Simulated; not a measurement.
## Nudged elastic band, with input and output: TiPH3Cl4

System: TiPH3Cl4.
Method: RHF/def2-SVP.

The run did not end well. One setting was made poor on purpose. It belongs to a series of runs on one base structure; here: an input spoilt on purpose.

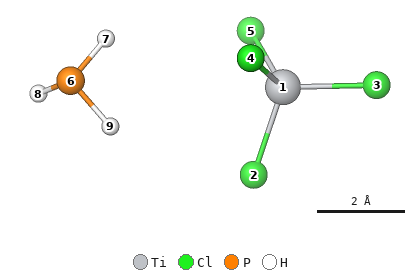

**Figure 1.** The input geometry (ball-and-stick view, seen at a tilt; atoms are numbered from 1 in the order of the input). Sticks mark near contacts.

The input
```yaml
crystal:
  periodic: [false, false, false]
  atoms:
    - { symbol: Ti, position_ang: [0.775097, -0.044058, -0.22083] }
    - { symbol: Cl, position_ang: [1.04495, -0.030574, 1.931766] }
    - { symbol: Cl, position_ang: [2.699668, 0.178219, -1.192795] }
    - { symbol: Cl, position_ang: [-0.520666, 1.597493, -0.79488] }
    - { symbol: Cl, position_ang: [-0.130242, -1.920126, -0.824902] }
    - { symbol: P, position_ang: [-3.839775, 0.150097, 1.63393] }
    - { symbol: H, position_ang: [-3.379982, -0.574391, 0.511761] }
    - { symbol: H, position_ang: [-4.172276, -0.990741, 2.397959] }
    - { symbol: H, position_ang: [-2.560275, 0.321982, 2.207391] }
basis:
  gaussian: { orbitals: def2-SVP }
hamiltonian:
  xc: hf
neb:
  order_check: false
  images: 1
  f_tol: 0.03
  max_iterations: 8
  climbing: true
  final_atoms:
    - { symbol: Ti, position_ang: [-0.75507214, 0.11261151, -0.67343435] }
    - { symbol: Cl, position_ang: [-0.11948613, -1.08494274, 3.81073373] }
    - { symbol: Cl, position_ang: [0.6987913, 1.19738186, 0.58885981] }
    - { symbol: Cl, position_ang: [-1.29428237, 1.01202884, -2.59645317] }
    - { symbol: Cl, position_ang: [-0.52683069, -2.0696281, -0.69599207] }
    - { symbol: P, position_ang: [-2.79476642, 0.55721074, 0.58299583] }
    - { symbol: H, position_ang: [-3.50293601, -0.45763417, -0.10169163] }
    - { symbol: H, position_ang: [-2.37385146, -0.26025076, 1.65674913] }
    - { symbol: H, position_ang: [6.58493292, 5.68112382, 9.07763272] }
  initial_path: idpp
```

Run on 4 threads of Arm Neoverse V2, 24 GiB of memory available, shared host.

Launched with:
```bash
dft run input.yaml --threads 4 --pin off --max-ram 5120MiB --backend cpu --events-out ev --progress --plain --runs-dir out
```

Output
```
Engine: dft, aarch64-unknown-linux-gnu
Functional definition: HF
  exchange = exact_x
  correlation = 0
1427 factors; integrals over basis functions are off by at most 2.3e-4 eV
mean field evaluation 1: about -82396.9511 eV, gradient 4.4e1 eV
mean field evaluation 2: about -82397.0590 eV, gradient 4.4e1 eV
mean field evaluation 4: about -82404.3206 eV, gradient 9.5e0 eV
mean field evaluation 8: about -82404.6153 eV, gradient 1.9e-1 eV
mean field -82404.61584979 eV, -3028.3137766252 hartree, gradient 2.4e-5 eV, S^2 0.000000; 0 other end points of the search recorded, 0 dependent functions left out
the calculation of the forces begins
reference -82404.61584979 eV, -3028.3137766252 hartree; 54, 54 occupied and 82, 82 virtual orbitals, 1427 factors
1414 factors; integrals over basis functions are off by at most 4.1e-4 eV
mean field evaluation 16: about -82380.7605 eV, gradient 3.3e1 eV
mean field evaluation 32: about -82393.3707 eV, gradient 3.2e-1 eV
mean field evaluation 64: about -82372.7616 eV, gradient 4.8e1 eV
mean field evaluation 96: about -82386.2408 eV, gradient 3.7e0 eV
mean field evaluation 128: about -82381.8120 eV, gradient 1.5e1 eV
mean field evaluation 160: about -82380.3518 eV, gradient 1.2e1 eV
mean field evaluation 192: about -82378.8140 eV, gradient 2.6e1 eV
mean field evaluation 224: about -82392.2296 eV, gradient 7.7e0 eV
mean field -82393.37321850 eV, -3027.9006175456 hartree, gradient 2.6e-8 eV, S^2 0.000000; 1 other end points of the search recorded, 0 dependent functions left out
[... from here on the field's lines of each further geometry are left out, up to the last ...]
WARN: NEB end point (image 2): max|allowed force component| = 3.594e-1 eV/Å (the criterion of neb.relax_end_points is 1.000e-2). That is over neb.f_tol: it is no minimum, so the barrier can be far off. Relax it first
NEB iter   1: max|band force component| = 2.079e0 eV/Å  barrier→ = 12.4885 eV  barrier← = 1.2458 eV  Δτ_max = 0.2000 Å  (1000 SCF iters)
NEB iter   2: max|band force component| = 1.909e0 eV/Å  barrier→ = 11.5961 eV  barrier← = 0.3535 eV  Δτ_max = 0.1968 Å  (180 SCF iters)
NEB iter   3: max|band force component| = 2.311e0 eV/Å  barrier→ = 11.2426 eV  barrier← = 0.0000 eV  Δτ_max = 0.2000 Å  (130 SCF iters)
NEB iter   4: max|band force component| = 2.000e0 eV/Å  barrier→ = 11.2426 eV  barrier← = 0.0000 eV  Δτ_max = 0.2000 Å  (113 SCF iters)
NEB iter   5: max|band force component| = 1.332e0 eV/Å  barrier→ = 11.2426 eV  barrier← = 0.0000 eV  Δτ_max = 0.2000 Å  (99 SCF iters)
NEB iter   6: max|band force component| = 4.255e-1 eV/Å  barrier→ = 9.0486 eV  barrier← = -2.1940 eV  CI = image 1  Δτ_max = 0.1970 Å  (97 SCF iters)
the calculation of the forces begins
reference -82395.57576897 eV, -3027.9815597826 hartree; 54, 54 occupied and 82, 82 virtual orbitals, 1425 factors
NEB iter   7: max|band force component| = 2.734e-1 eV/Å  barrier→ = 9.0401 eV  barrier← = -2.2026 eV  CI = image 1  Δτ_max = 0.1001 Å  (96 SCF iters)
these checks for a lower state are left out or cut short: starts, cluster_reference, orbital_swaps, neighbouring_geometries, increment
1426 factors; integrals over basis functions are off by at most 3.5e-4 eV
mean field evaluation 704: about -82395.6185 eV, gradient 1.2e-4 eV
mean field -82395.61851938 eV, -3027.9831308310 hartree, gradient 2.4e-5 eV, S^2 0.000000; 1 other end points of the search recorded, 0 dependent functions left out
the calculation of the forces begins
reference -82395.61851938 eV, -3027.9831308310 hartree; 54, 54 occupied and 82, 82 virtual orbitals, 1426 factors
NEB iter   8: max|band force component| = 1.704e-1 eV/Å  barrier→ = 8.9973 eV  barrier← = -2.2453 eV  CI = image 1  Δτ_max = 0.0501 Å  (98 SCF iters)
```

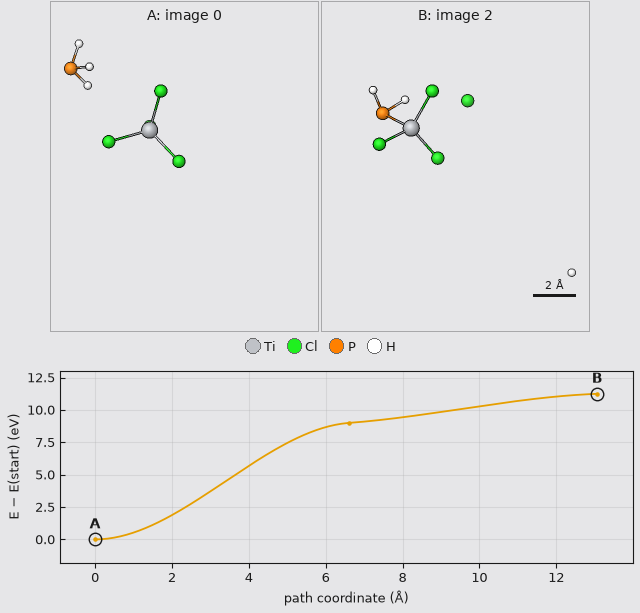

**Figure 2.** Images of the last band (counted from 0; ball-and-stick, seen at a tilt) above the energy along the path; the line is a cubic interpolation that uses the forces. No image lies above both ends; the end is 11.243 eV above the start. The path is 13.07 Å long. The band had not converged after 8 iterations. The end points carry forces over 0.1 eV/Å, so they aren't fully relaxed minima and the barriers are approximate.

```
Unfinished report: {"positions_ang":[[-0.25696337405987485,-0.2821511513528548,-0.4238695598418789],[-0.17989112087201636,-0.8193258645469237,1.7701687004107558],[1.7641882638496433,0.556057814389417,-0.5539644819926419],[-1.2808166648336552,1.076581348481882,-1.867453396138242],[-0.23255932052152367,-2.2187304277050344,-1.4135718122716756],[-2.993428654120094,-0.27750698026707127,0.5259926464844857],[-3.842376049897476,-0.8183182366760918,-0.45981001039510216],[-3.189543313094837,-1.2812007552876965,1.4908236249504725],[0.127889233549834,2.7524952529643745,6.581084288793829]],"unchecked":["starts","cluster_reference","orbital_swaps","neighbouring_geometries","increment"],"mean_field":{"relativity":"none","state":{"energy":{"ev":-82395.61851937906,"hartree":-3027.983130831026},"converged":true,"gradient_ev":0.000024465415869474224,"stability":{"kind":"minimum","curvature_ev":10.647673333633307},"curvature_floor_ev":0.00030000000000000003,"spin_squared":-2.842170943040401e-14},"others":[{"energy":{"ev":-82395.61695735643,"hartree":-3027.983073427753},"converged":true,"gradient_ev":0.000024506672084781402,"stability":{"kind":"minimum","curvature_ev":16.633809868303377},"curvature_floor_ev":0.00030000000000000003,"spin_squared":4.263256414560601e-14}],"fillings":{"estimated":0,"unestimated":0,"tried":0,"untried":0,"excluded_magnetic_sites":0},"n_dropped_functions":0,"n_trapped_functions":0,"passes":{"evaluations":10,"products":88},"factors":{"origin":"Cholesky decomposition","count":1426,"bound_ev":0.0003492458086907916},"gradient_stop_ev":0.00009,"reference_kind":"stationary","symmetry":{"irreps":["A"],"axes":[[0.9911628791867427,-0.032103229158584025,-0.12870714665408978],[0.03322155436105161,0.9994265423612362,0.006550935024849859],[0.12842303238937175,-0.010768895089820152,0.9916610084350713]],"occupied":[{"A":54},{"A":54}]},"held":{"pivots":1420,"left_out":7,"joined":6},"density_repulsion":{"missed_ev":0.00001958292308512849,"excess_ev":5.8782850507348055e-8,"most_excess_ev":0.0002916,"are_drawn_again":false,"n_first_factors":1426,"energy_change_ev":0.0,"n_dropped_ends":0}},"factors":{"origin":"Cholesky decomposition","count":1426,"bound_ev":0.0003492458086907916},"n_frozen":0,"n_occupied":[54,54],"n_virtual":[82,82],"reference":{"ev":-82395.61851937906,"hartree":-3027.983130831026},"total":{"ev":-82395.61851937906,"hartree":-3027.983130831026},"forces_ev_per_angstrom":[[0.2137388741780184,-0.0912608791999978,0.10021297042860507],[0.016503517473504568,0.14517326918284676,-0.07495895693869822],[0.019136770642321603,-0.025248696358726664,-0.060244934416201205],[0.01536277385110332,0.04603425608933192,0.0514467945027457],[-0.0493194658445585,0.020967208571091897,-0.01190695295418081],[-0.1101169219246713,0.05730401317751904,0.1684850798789556],[-0.003409911128953638,-0.03800841157518072,-0.050623384040005465],[-0.05800194482315569,-0.06054792528741725,-0.01341599211809205],[-0.04389369242736883,-0.054412834599841725,-0.10899462434989816]],"charge_distribution":{"dipole_moment_e_ang":[-0.767237012869268,-0.0196539887136103,0.41163773628569705],"mulliken_charges_e":[0.7691286210166624,-0.2866478627084881,-0.2319678720951721,-0.27787348240099163,-0.2260715316904367,0.2057272312839391,0.007401527366603378,0.010839197301520165,0.029464171926363636],"lowdin_charges_e":[-0.8711907333156752,0.09175765915118816,0.17013086290697288,0.10620064563411091,0.19218726861127777,0.4167522890631723,-0.06562050097412553,-0.06956919741616852,0.029351706339228345]},"n_threads":4,"memory_gib":4.261363637633622,"seconds":{"hamiltonian":2.856947132,"orbitals":0.0,"second_order":0.0,"solver_start":0.0,"cycles":0.0,"cycle":0.0,"perturbative":0.0,"full_ci_increment":0.0,"forces":0.0}}
this run last wrote the band of iteration 8 to [file]
Error: NEB band did not converge after 8 iterations: max|band force component| = 1.70e-1 eV/Å (threshold 3.0e-2); raise `neb.max_iterations` in a new run, which can start from the last band evaluated (`neb.initial_path`, with `crystal.atoms` and `neb.final_atoms` set to its first and last images), add images, or start from endpoints closer to local minima. Where this run's directory can be resumed (`checkpoint.write`), a resume goes on for up to `neb.max_iterations` more; to start a new run from the last band, take its images' positions from the `neb_iteration` event of iteration 8 (`data.images[].positions_ang`), in the event stream of the run that computed that iteration (not this run's, if it was resumed behind it). With `checkpoint.write`, `steps/00-neb/state/checkpoint.json` in the run directory holds the last saved band, under `neb.evaluated.images[].positions_ang` (a band under a hybrid functional on support functions is neither saved nor resumed: `neb.initial_path` says where its path is): check the last entry of `neb.iterations` there, which is earlier than 8 if that iteration was not saved or its write failed. If the band's step has no `state` directory and holds `state.next`, a write was cut short, and the file is under `state.next` instead (behind a loss of power it can be under `state.prev`)
this run wrote the band of iteration 8 to [file] as well, whether or not its events were kept: a new run's `neb.initial_path` can list its `images[].positions_ang`
a run's events are kept only if it was started with --events-out <file>, and are in that file
```

The last band as extended XYZ (Å, eV, eV/Å)
```
9
Properties=species:S:1:pos:R:3:forces:R:3 image=0 energy=-82404.61585
Ti    0.7751   -0.0441   -0.2208    0.0001   0.0001   0.0000
Cl    1.0450   -0.0306    1.9318   -0.0008   0.0000  -0.0002
Cl    2.6997    0.1782   -1.1928    0.0008  -0.0008  -0.0004
Cl   -0.5207    1.5975   -0.7949    0.0003   0.0010   0.0003
Cl   -0.1302   -1.9201   -0.8249   -0.0001  -0.0003  -0.0006
P    -3.8398    0.1501    1.6339   -0.0014  -0.0005   0.0003
H    -3.3800   -0.5744    0.5118    0.0014  -0.0003   0.0001
H    -4.1723   -0.9907    2.3980    0.0004  -0.0005   0.0003
H    -2.5603    0.3220    2.2074   -0.0006   0.0014   0.0002
9
Properties=species:S:1:pos:R:3:forces:R:3 image=1 energy=-82395.61852
Ti   -0.2570   -0.2822   -0.4239    0.2137  -0.0913   0.1002
Cl   -0.1799   -0.8193    1.7702    0.0165   0.1452  -0.0750
Cl    1.7642    0.5561   -0.5540    0.0191  -0.0252  -0.0602
Cl   -1.2808    1.0766   -1.8675    0.0154   0.0460   0.0514
Cl   -0.2326   -2.2187   -1.4136   -0.0493   0.0210  -0.0119
P    -2.9934   -0.2775    0.5260   -0.1101   0.0573   0.1685
H    -3.8424   -0.8183   -0.4598   -0.0034  -0.0380  -0.0506
H    -3.1895   -1.2812    1.4908   -0.0580  -0.0605  -0.0134
H     0.1279    2.7525    6.5811   -0.0439  -0.0544  -0.1090
9
Properties=species:S:1:pos:R:3:forces:R:3 image=2 energy=-82393.37322
Ti   -1.2288   -0.2198   -1.4002    0.1610   0.0390   0.3594
Cl   -0.7809   -2.1375    2.8504    0.0095   0.0513   0.0054
Cl   -0.0081    0.7629    0.1579   -0.1321  -0.0749  -0.1911
Cl   -1.7305    0.9523   -3.1813   -0.0165   0.0502  -0.0872
Cl   -0.7432   -2.3263   -1.7766   -0.0030  -0.0232  -0.0476
P    -3.3919   -0.2238   -0.2789    0.0162  -0.0314   0.0126
H    -3.9240   -1.1656   -1.1900   -0.0117   0.0014  -0.0073
H    -2.9558   -1.1742    0.6724    0.0079   0.0240  -0.0033
H     4.6797    4.2199    9.7956   -0.0314  -0.0364  -0.0410
```

What the run reported

- outcome: not converged
- highest image above the start (band not converged): 8.997 eV
- highest image above the end: −2.245 eV
- wall time: 46 s (CPU time 2.8 min)
- peak memory: 0.53 GiB

Diagnosis

The run did not converge: “NEB band did not converge after 8 iterations: max|band force component| = 1.70e-1 eV/Å (threshold 3.0e-2); raise `neb.max_iterations` in a new run, which can start from the last band evaluated (`neb.initial_path`, with `crystal.atoms` and `neb.final_atoms` set to its first and last images), add images, or start from endpoints closer to local minima …” Its last values aren't those of a finished run. A deliberately poor setting: bad input.
